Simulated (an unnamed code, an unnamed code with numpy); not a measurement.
# ZnPbO2 (invented, CuAu-ordered zincblende type): hot electrons and the phonons, part 2 of 4

Aim: follow the phonons of ZnPbO2 (invented, CuAu-ordered zincblende type) as the electron temperature rises. The cell was relaxed beforehand at this level; its volume lies 19.7 % over that of the starting entry.

unnamed code; DFT PBE, scalar-relativistic, plane waves, PAW.

So far. Step 3 (Self-consistent run, smearing width 0.05 eV, width 0.05 …): At this level the gap is 0.55 eV on the k-mesh of the self-consistent run, which can miss the band edges. The relaxed cell has a = 3.596, c = 5.136 Å (conventional setting).

## Step 4: Phonons, smearing width 0.05 eV, width 0.05 eV

The force constants come from the linear response of the density to a displacement.

Contents of input.yaml:

```yaml
crystal:
  lattice:
    - [3.5960526516, 0.0, 0.0]
    - [0.0, 3.5960526516, 0.0]
    - [0.0, 0.0, 5.1355543411]
  atoms:
    - { symbol: Zn, position: [0.0, 0.0, 0.0] }
    - { symbol: Pb, position: [0.5, 0.5, 0.5] }
    - { symbol: O, position: [0.0, 0.5, 0.1876840654] }
    - { symbol: O, position: [0.5, 0.0, 0.8123159346] }
kpoints:
  mp_grid: { grid: [8, 8, 6] }
hamiltonian:
  xc: pbe
scf:
  occupations: { method: fermi_dirac, width: 0.05 }
  n_extra_bands: 10
output:
  eigenvalues: true
phonons:
  method: dfpt
```

Run with:

```console
$ dft run input.yaml --threads 4 --pin off --max-ram 8192MiB --backend cpu --events-out ev --progress --plain --runs-dir out
```

Numbers of over 12 decimals in the logs are rounded to 6 here.

Output:

```text
[...]
zone centre: on kpoints.mp_grid the ground state, and the responses unless they are solved on pairs of k-points, stand on 100 of the mesh's 384 k-points, reduced under 4 symmetry operations, with k and −k counted as one. Each operation leaves every solved displacement unchanged or reverses it
[...]
Crystal: 4 atoms, lattice volume = 66.411 Å³
Basis set: ecut = 420 eV, 1281 PW (Γ), exchange–correlation on 50×50×72 points (8 copies of the dense FFT grid, shifted against one another)
Bands: 29, of which v1, the nominal top of the filled ones, is band 19 counted from 1 (18 counted from 0)
Symmetry: 8 space group operations
k-points: 100 of 384 (irreducible under 4 space group operations, time reversal used)
[...]
SCF iter   1: F=—  HF=-16359.635268 eV  |F-HF|=—  |Δ(HF+E_count)|=         —  Δρ=5.35e-3  dr2=6.54e-3  ethr=1.77e-3  ⟨swp⟩=6.1  Hψ=13844  notcnv=0  defer=64
[...]
SCF iter  11: F=-16359.635039 eV  HF=-16359.635039 eV  |F-HF|=1.82e-12  |Δ(HF+E_count)|=  8.55e-11  Δρ=5.08e-8  dr2=1.68e-12  ethr=1.00e-12  ⟨swp⟩=11.4  Hψ=16982  notcnv=0
SCF 1 converged in 11 iterations: F = -16359.635039 eV  dr2 = 1.68e-12
[...]
DFPT response loops at Γ: preconditioner auto → Kerker (q_TF=auto, 2.486 Å⁻¹) (partly filled bands, converged f_vac=0.027); β = 1.00, the filter's whole step (`scf.mixing.beta` (0.50) is not read by the response loops under this deck's `scf.mixing.preconditioner`; to damp them name `kerker` or `kerker_dos`, under which they read `scf.mixing.beta`, and type it under 1.00, their step now; both keys bind the ground state too); Broyden in place of MSR1
SCF converged after 11 iterations
Free energy (F): -16359.635039 eV
[...]
Internal energy: -16359.635022 eV  (E = F + TS)
E sigma→0 (E₀):  -16359.635030 eV
Entropy (-TS):   -0.000017 eV (-0.004 meV/atom)
Fermi energy:    8.529034 eV
[...]
--- Band table (eV; the first three rows and the last of 100) ---
  k-point 0: bands = [... 15 lower, 5.2183, 6.1444, 6.5317, 6.5317, 10.4991, 11.7521, 14.1043, 14.1043, ... 6 higher]
  k-point 1: bands = [... 15 lower, 5.0293, 6.4429, 6.4429, 6.5009, 10.1511, 12.0445, 14.0822, 14.0822, ... 6 higher]
  k-point 2: bands = [... 15 lower, 5.0822, 6.2273, 6.2273, 7.2328, 9.4018, 12.6711, 14.0408, 14.0408, ... 6 higher]
  k-point 99: bands = [... 15 lower, 4.1752, 4.6764, 5.1693, 8.2453, 10.6814, 10.6814, 13.9108, 15.0273, ... 6 higher]
--- Phonons (Γ-DFPT): 7 representative perturbations + reference, on 100 of 384 k-points (Σ response iterations 24) ---
  k mesh reduced under 4 symmetry operations, with k and −k counted as one. Each operation leaves every solved displacement unchanged or reverses it
  ASR residual: 2.704e-5 → 0.000e0 eV/Å²; symmetrization residual: 6.757e-6 eV/Å²
  ASR residual per site (eV/Å²): 2.70e-5 1.37e-5 1.30e-5 1.30e-5
  Γ frequencies (cm⁻¹): 0.00 0.00 0.00 96.64 96.64 171.81 261.19 280.81 280.81 338.54 338.54 413.53
  non-analytic LO–TO correction: not included (Born effective charges unavailable; polar crystals: no LO–TO splitting at Γ)
```

Run time: 32 s. Hardware: 4 threads of Arm Neoverse V2, shared host; peak memory 0.83 GiB; 2 min of CPU time.

This step gave:

```
point group : -42m
```

## Step 5: Self-consistent run, smearing width 0.3 eV, width 0.3 eV

Against step 3, at the same geometry, the smearing width changes.

input.yaml: that of step 4 with these lines changed.

```diff
@@ -15,7 +15,8 @@
 scf:
-  occupations: { method: fermi_dirac, width: 0.05 }
+  occupations: { method: fermi_dirac, width: 0.3 }
   n_extra_bands: 10
 output:
+  forces: true
+  stress: true
   eigenvalues: true
-phonons:
-  method: dfpt
+  populations: true
```

Output:

```text
[...]
Crystal: 4 atoms, lattice volume = 66.411 Å³
Basis set: ecut = 420 eV, 1281 PW (Γ), exchange–correlation on 50×50×72 points (8 copies of the dense FFT grid, shifted against one another)
Bands: 29, of which v1, the nominal top of the filled ones, is band 19 counted from 1 (18 counted from 0)
Symmetry: 8 space group operations
[...]
k-points: 60 of 384 (time reversal used)
[...]
k-point 2: bands = [... 15 lower, 5.0549, 6.2012, 6.2012, 7.2104, 9.3868, 12.6642, 14.0411, 14.0411, ... 6 higher]
  k-point 59: bands = [... 15 lower, 4.1571, 4.6512, 5.1535, 8.2147, 10.6747, 10.6747, 13.9022, 15.0106, ... 6 higher]
--- Löwdin populations: 4 sites ---
  site symbol       q [e]
     0     Zn     10.5836
     1     Pb     13.2242
     2      O      6.9732
     3      O      6.9732
  spilling = 0.006467 (of n_electrons = 38.000000)
[key lines of the parts left out:]
SCF converged after 9 iterations
Free energy (F): -16359.664027 eV
Fermi energy:    8.675789 eV
P = ⅓ Tr σ = -0.0067 GPa (-0.067 kbar)
```

It took 3.3 s on 4 threads; peak memory 0.47 GiB; 13 s of CPU time.

Against step 3 (now smearing width 0.3 eV and width 0.3 eV), the free energy moves by -7.2 meV an atom, the gap on the ground-state mesh goes from 0.55 to 0.57 eV and the direct gap on the ground-state mesh goes from 0.972 eV to 0.984 eV.

## Step 6: Phonons, smearing width 0.3 eV, width 0.3 eV

The geometry of step 4 again, with the smearing width changed.

input.yaml: that of step 5 with these lines changed.

```diff
@@ -18,5 +18,4 @@
 output:
-  forces: true
-  stress: true
   eigenvalues: true
-  populations: true
+phonons:
+  method: dfpt
```

Output:

```text
[...]
Crystal: 4 atoms, lattice volume = 66.411 Å³
Basis set: ecut = 420 eV, 1281 PW (Γ), exchange–correlation on 50×50×72 points (8 copies of the dense FFT grid, shifted against one another)
Bands: 29, of which v1, the nominal top of the filled ones, is band 19 counted from 1 (18 counted from 0)
Symmetry: 8 space group operations
k-points: 100 of 384 (irreducible under 4 space group operations, time reversal used)
[...]
k-point 1: bands = [... 15 lower, 5.0099, 6.4151, 6.4151, 6.4790, 10.1381, 12.0346, 14.0834, 14.0834, ... 6 higher]
  k-point 2: bands = [... 15 lower, 5.0550, 6.2013, 6.2013, 7.2104, 9.3868, 12.6643, 14.0411, 14.0411, ... 6 higher]
  k-point 99: bands = [... 15 lower, 4.1572, 4.6513, 5.1536, 8.2148, 10.6747, 10.6747, 13.9024, 15.0107, ... 6 higher]
[...]
ASR residual: 1.079e-4 → 0.000e0 eV/Å²; symmetrization residual: 5.769e-6 eV/Å²
  ASR residual per site (eV/Å²): 5.02e-5 6.45e-5 1.08e-4 1.08e-4
[...]
[key lines of the parts left out:]
SCF converged after 13 iterations
Free energy (F): -16359.664027 eV
Fermi energy:    8.675845 eV
```

Wall time 34 s (4 threads); peak memory 0.84 GiB; 2.1 min of CPU time.

Against step 4 (now smearing width 0.3 eV and width 0.3 eV), the free energy moves by -7.2 meV an atom, the gap on the ground-state mesh goes from 0.55 to 0.57 eV and the direct gap on the ground-state mesh goes from 0.972 eV to 0.984 eV.

## Step 7: Ground state, smearing width 0.7 eV, width 0.7 eV

Against step 5, at the same geometry, the smearing width changes.

input.yaml: that of step 6 with these lines changed.

```diff
@@ -15,7 +15,8 @@
 scf:
-  occupations: { method: fermi_dirac, width: 0.3 }
+  occupations: { method: fermi_dirac, width: 0.7 }
   n_extra_bands: 10
 output:
+  forces: true
+  stress: true
   eigenvalues: true
-phonons:
-  method: dfpt
+  populations: true
```

Output:

```text
[...]
Crystal: 4 atoms, lattice volume = 66.411 Å³
Basis set: ecut = 420 eV, 1281 PW (Γ), exchange–correlation on 50×50×72 points (8 copies of the dense FFT grid, shifted against one another)
Bands: 29, of which v1, the nominal top of the filled ones, is band 19 counted from 1 (18 counted from 0)
Symmetry: 8 space group operations
[...]
k-points: 60 of 384 (time reversal used)
[...]
k-point 2: bands = [... 15 lower, 4.8838, 6.0296, 6.0296, 7.0620, 9.2994, 12.6137, 14.0736, 14.0736, ... 6 higher]
  k-point 59: bands = [... 15 lower, 4.0431, 4.4844, 5.0244, 8.0550, 10.6536, 10.6536, 13.8667, 14.8785, ... 6 higher]
--- Löwdin populations: 4 sites ---
  site symbol       q [e]
     0     Zn     10.5811
     1     Pb     13.2955
     2      O      6.9389
     3      O      6.9389
  spilling = 0.006463 (of n_electrons = 38.000000)
[key lines of the parts left out:]
SCF converged after 7 iterations
Free energy (F): -16360.157728 eV
Fermi energy:    8.649521 eV
P = ⅓ Tr σ = 0.9344 GPa (9.344 kbar)
```

Run time: 3.3 s. Hardware: 4 threads; peak memory 0.47 GiB; 13 s of CPU time.

Against step 5 (now smearing width 0.7 eV and width 0.7 eV), the free energy moves by -123.4 meV an atom, the gap on the ground-state mesh goes from 0.57 to 0.65 eV, the pressure goes from -0.01 to 0.93 GPa and the direct gap on the ground-state mesh goes from 0.984 eV to 1.07 eV. Forces of up to 0.24 eV/Å remain, so this geometry is not at rest at this level.

## Step 8: Phonons, smearing width 0.7 eV, width 0.7 eV

Against step 6, at the same geometry, the smearing width changes.

input.yaml: that of step 7 with these lines changed.

```diff
@@ -18,5 +18,4 @@
 output:
-  forces: true
-  stress: true
   eigenvalues: true
-  populations: true
+phonons:
+  method: dfpt
```

Output:

```text
[...]
Crystal: 4 atoms, lattice volume = 66.411 Å³
Basis set: ecut = 420 eV, 1281 PW (Γ), exchange–correlation on 50×50×72 points (8 copies of the dense FFT grid, shifted against one another)
Bands: 29, of which v1, the nominal top of the filled ones, is band 19 counted from 1 (18 counted from 0)
Symmetry: 8 space group operations
k-points: 100 of 384 (irreducible under 4 space group operations, time reversal used)
[...]
k-point 1: bands = [... 15 lower, 4.8696, 6.2339, 6.2339, 6.3260, 10.0657, 11.9621, 14.1209, 14.1209, ... 6 higher]
  k-point 2: bands = [... 15 lower, 4.8838, 6.0296, 6.0296, 7.0620, 9.2994, 12.6137, 14.0736, 14.0736, ... 6 higher]
  k-point 99: bands = [... 15 lower, 4.0431, 4.4844, 5.0244, 8.0549, 10.6535, 10.6535, 13.8666, 14.8785, ... 6 higher]
[...]
ASR residual: 7.740e-4 → 0.000e0 eV/Å²; symmetrization residual: 3.493e-6 eV/Å²
  ASR residual per site (eV/Å²): 2.44e-4 1.92e-4 7.74e-4 7.74e-4
[...]
[key lines of the parts left out:]
SCF converged after 10 iterations
Free energy (F): -16360.157728 eV
Fermi energy:    8.649493 eV
```

Elapsed: 38 s, on 4 threads; peak memory 0.87 GiB.

Against step 6 (now smearing width 0.7 eV and width 0.7 eV), the free energy moves by -123.4 meV an atom, the gap on the ground-state mesh goes from 0.57 to 0.65 eV and the direct gap on the ground-state mesh goes from 0.984 eV to 1.07 eV.

## Step 9: The series

This step: DFT PBE, scalar-relativistic, plane waves, PAW (unnamed code with numpy post-processing).

At the cell of the ground state; adiabatic phonons, no LO-TO term. Series, by row:

| Fermi-Dirac width x as an electron temperature (eV) | electron temperature (K) | pressure change (GPa) | gap between the band sets (eV) | Fermi level - valence top (eV) | largest force component (eV/Å) | highest Γ mode (cm⁻¹) | lowest optical Γ mode (cm⁻¹) | lowest mode off Γ (cm⁻¹) |
| --- | --- | --- | --- | --- | --- | --- | --- | --- |
| 0.05 | 580 | 0.001 | 0.5506 | 0.2837 | 1.00e-4 | 413.5 | 96.6 | - |
| 0.3 | 3481 | -0.005 | 0.5679 | 0.461 | 0.0066 | 402.5 | 96.2 | - |
| 0.7 | 8123 | 0.936 | 0.6512 | 0.5946 | 0.2435 | 354.1 | 89.9 | - |

Table of frequency by Fermi-Dirac width x as an electron temperature:

| Fermi-Dirac width x as an electron temperature (eV) | highest Γ mode (cm⁻¹) | lowest optical Γ mode (cm⁻¹) |
| --- | --- | --- |
| 0.050 | 414 | 96.6 |
| 0.300 | 402 | 96.2 |
| 0.700 | 354 | 89.9 |

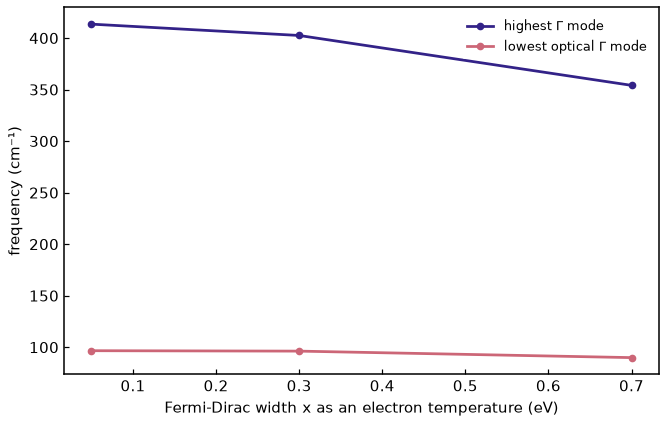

Frequency against Fermi-Dirac width x as an electron temperature.

(Part 2 of 4 ends here.)

[Launcher and loader lines and one remark on files are left out of these logs.]

[Logs are printed without paths, hosts, clocks, repeated set-up lines and the standing remarks that a program may print on its own settings, such as how far it seeks lower states.]

[Hosts, paths, dates, database ids (printed as entryN), source tags and the programs' standing remarks are cut or masked in the printed files.]
